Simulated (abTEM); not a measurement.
# Rocking curve of the 100 reflection of NaWO₃

NaWO₃, cubic, space group Pm3̄m (No. 221), with a = 3.915 Å. A beam of 200 keV electrons is tilted in steps through the Bragg condition of 100 (1.0 on the axis, a tilt of 3.20 mrad), in a multislice simulation (abTEM) with the atoms at rest. It is also turned 46 mrad off the zone axis [001], so that at the Bragg condition 66 % or more of the intensity stays in the row of reflections through the direct beam and 100.

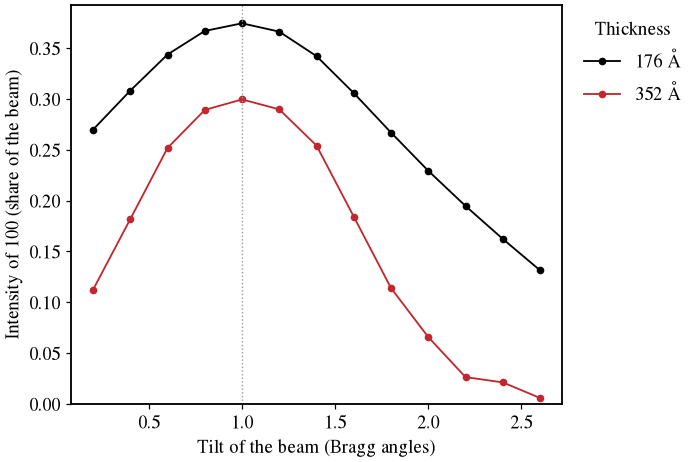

Behind 176 Å the curve is a single broad hump of 37 %. Behind 352 Å the highest value shown is 30 %, at the Bragg condition. The structure is taken as given: this run doesn't tell whether it is the form that the compound takes at room conditions.

The run (abTEM, rocking curves, NaWO3) took 16 s on 1 thread of Arm Neoverse V1, shared host.
